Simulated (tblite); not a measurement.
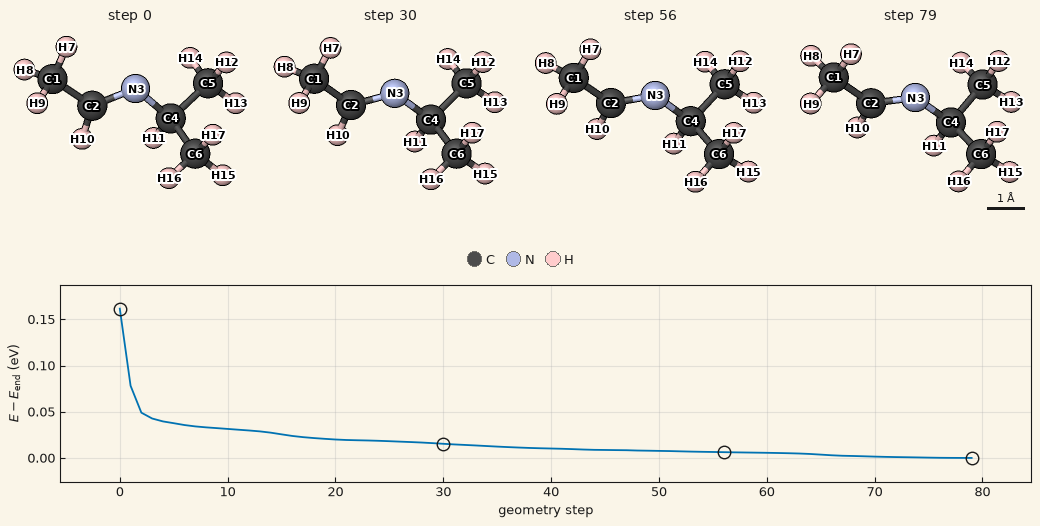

Frames of a relaxation of C5H11N, marked on the history of the run. The picture is a ball-and-stick view, seen at a tilt.

The calculation used GFN2-xTB geometry optimisation, gas phase (tblite). 

> Describe the path.

The atom that moves furthest after the best rigid fit is H10 (0.50 Å). Largest moves by element: H 0.50 Å, N 0.27 Å, C 0.18 Å. Some distances before and after: N3–C4 1.483 → 1.436 Å, C2–N3 1.286 → 1.252 Å, C1–C2 1.513 → 1.487 Å, C2–H10 1.090 → 1.104 Å. Bond angles that change, for instance: C2–N3–C4 113.6° → 120.9°, C4–C5–H12 111.7° → 109.5°, C1–C2–N3 119.4° → 121.6°. Among other motions, groups turn about N3–C4 by about 25°. After 79 geometry steps the energy has fallen by 0.162 eV. From step 0 to 30: H10 moves most (0.24 Å), energy −0.146 eV. From step 30 to 56: H10 moves most (0.22 Å), energy −0.009 eV. From step 56 to 79: H atoms move most (0.25 Å), energy −0.006 eV.

```
step  E − E(0), eV
   0        0.0000
   1       -0.0834
   2       -0.1126
   3       -0.1189
   4       -0.1220
   5       -0.1239
   6       -0.1259
   7       -0.1274
   8       -0.1285
   9       -0.1293
  10       -0.1301
  14       -0.1342
  17       -0.1390
  21       -0.1421
  25       -0.1434
  28       -0.1449
  32       -0.1475
  35       -0.1493
  39       -0.1511
  43       -0.1524
  46       -0.1531
  50       -0.1539
  54       -0.1549
  57       -0.1555
  61       -0.1562
  64       -0.1572
  68       -0.1594
  72       -0.1606
  75       -0.1612
  79       -0.1615
```
